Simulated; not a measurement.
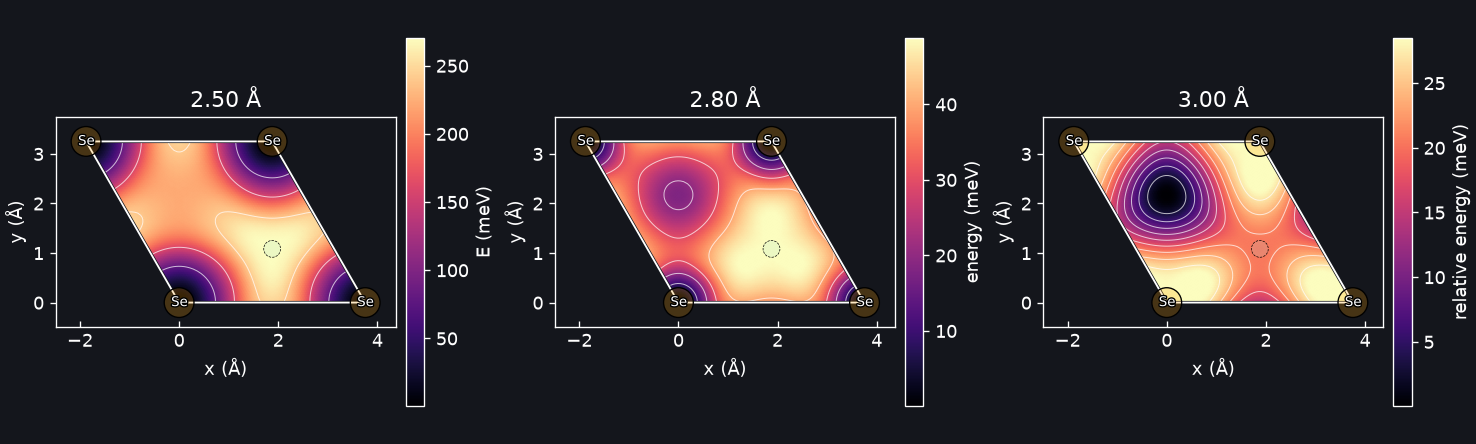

Three maps of one series, each from its own lowest grid point and on its own colour scale; the height changes from map to map. Cl on a two-dimensional sheet of ZrSe₂ of the 1T type (3 atoms of substrate and one adsorbate in a 1 × 1 cell). Cl is moved over the surface cell at a fixed height above a rigid substrate; the origin of the map has the adsorbate above Se2. Places are given modulo a cell vector. The map is drawn in real space over the plane of the surface. Grid: 6 × 6 points. All energies are given in meV relative to the lowest grid point. With one adsorbate in each 1 × 1 cell, its nearest image is 3.8 Å away, so neighbouring adsorbates interact. At a fixed height the lowest place need not be the adsorption site. All numbers below come from an electronic-structure code, DFT PBE+D3(BJ), scalar-relativistic, plane waves, PAW. Settings: cutoff 420 eV, k-mesh 9×9×1, gaussian smearing 0.05 eV, spin-polarised.

Drawn: a smooth colour map with a few white contour lines, labelled circles for the atoms of the top layer and small ones for the second layer, the outline of one cell of the plane. Between grid points the surface is interpolated.

The span runs from the lowest to the highest grid point.

| height | lowest grid point | span (meV) |
| --- | --- | --- |
| 2.50 Å | the top site over a surface Se atom | 271 |
| 2.80 Å | the top site over a surface Se atom | 49 |
| 3.00 Å | a threefold hollow over a third-layer Se atom | 29 |

Question: One more map of the series was computed, for the height 3.10 Å. What do you expect for it?

Answer: The computed span is 32 meV, within the range of the others. The lowest grid point is a threefold hollow over a third-layer Se atom, as for 3.00 Å.

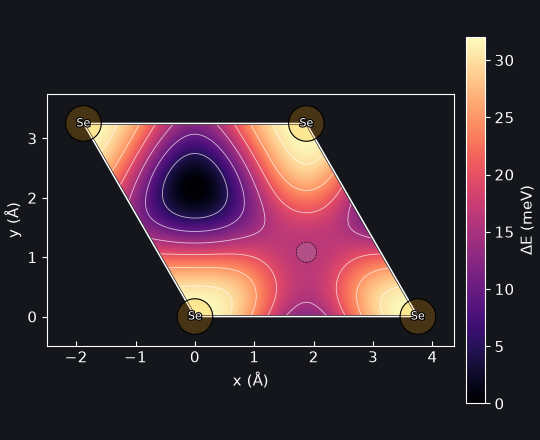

The map for 3.10 Å.

PAW datasets: the set soft_1.

Time and hardware: 4 timed runs behind this (inputs of 4 atoms) took 11 to 16 min of wall time each, on one thread of Arm Neoverse V1 or Intel Xeon Platinum 8259CL (Skylake/Cascade Lake). Launch command: `dft run input.yaml --threads 1 --pin off --max-ram 3072MiB --backend cpu --events-out ev --progress --plain --runs-dir out`. The hosts were shared with other jobs. The program was a development build.
